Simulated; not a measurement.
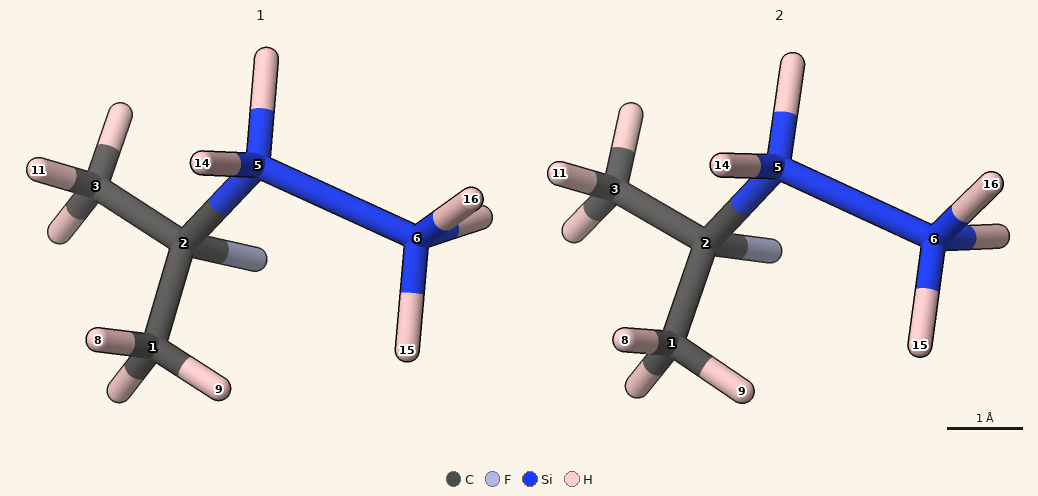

Two geometries of C₃H₁₁FSi₂, drawn at one scale. One is the start of a relaxation, the other its converged end. The picture is a stick view, seen at a tilt.

Method: RKS PBE-D4/6-31G*. Settings: no spin polarisation; force threshold 0.015 eV/Å; at most 40 steps.

Question: Which of the two is the end point?

Answer: Structure 1 is the relaxed one. The run was meant to prepare an end point of a later path (torsion) calculation, from a guessed geometry; whether the relaxed structure still is that end point isn't judged here. After 10 geometry steps the energy has fallen by 0.431 eV. Largest force component: 3 eV/Å at the start, 0.014 eV/Å at the end. The atom that moves furthest after the best rigid fit is an H atom (0.36 Å). Largest moves by element: H 0.36 Å, F 0.13 Å, C 0.11 Å, Si 0.06 Å. Among the contacts that change: C–F 1.357 → 1.436 Å, C–H 1.168 → 1.103 Å, H–Si 1.449 → 1.507 Å, C–Si 1.899 → 1.935 Å. Among the angles between lasting bonds that change: C–C–C 106.3° → 112.4°, H–C–H 102.2° → 108.3°, H–C–H 102.8° → 108.1°.

Cost: the PBE-D4/6-31G* relaxation behind this (17 atoms in its input) took 27 s of wall time on 2 threads of Intel Xeon Platinum 8488C (Sapphire Rapids), with a peak memory of 0.22 GiB. The host was shared, and the program was a development build.
